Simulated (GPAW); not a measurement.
# Bands of SnTe along high-symmetry lines

A single layer of SnTe with a hexagonal cell, 1.7 Å from its lowest to its highest nuclei; a = 4.175 Å in the plane. These bands were computed with PBE in GPAW (a plane-wave cutoff of 450 eV). Dots are the computed points. Zero is the top of the valence band.

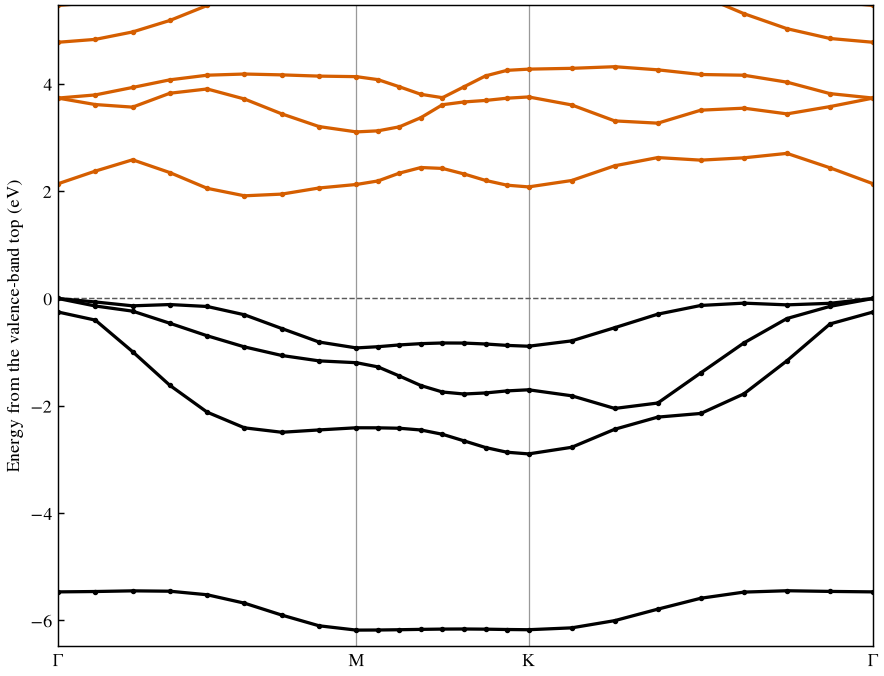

Along this path the valence-band top lies at Γ and the conduction-band bottom between M and Γ (about 38 % of the way from M). The gap between them is 1.91 eV and indirect; the smallest vertical gap is 2.14 eV, at Γ. The uppermost set of filled bands, three in number, spans 2.9 eV on these lines. A gap of 2.5 eV parts them from the next set. Gaps from PBE tend to fall short of measured ones, often by a third or more. Spin–orbit coupling is left out.

Wall times in the study that this comes from, which may hold more runs than are used here (GPAW, PBE, SnTe, 2 atoms, cutoff 450 eV), all on 8 MPI ranks of Arm Neoverse V1, shared host:

| run | k-mesh | wall time |
| --- | --- | --- |
| SCF | 9×9×1 | 5.7 s |
| bands | – | 8.1 s |

Each time is that of one step. Some steps read the files of earlier runs, which need not all be listed here.
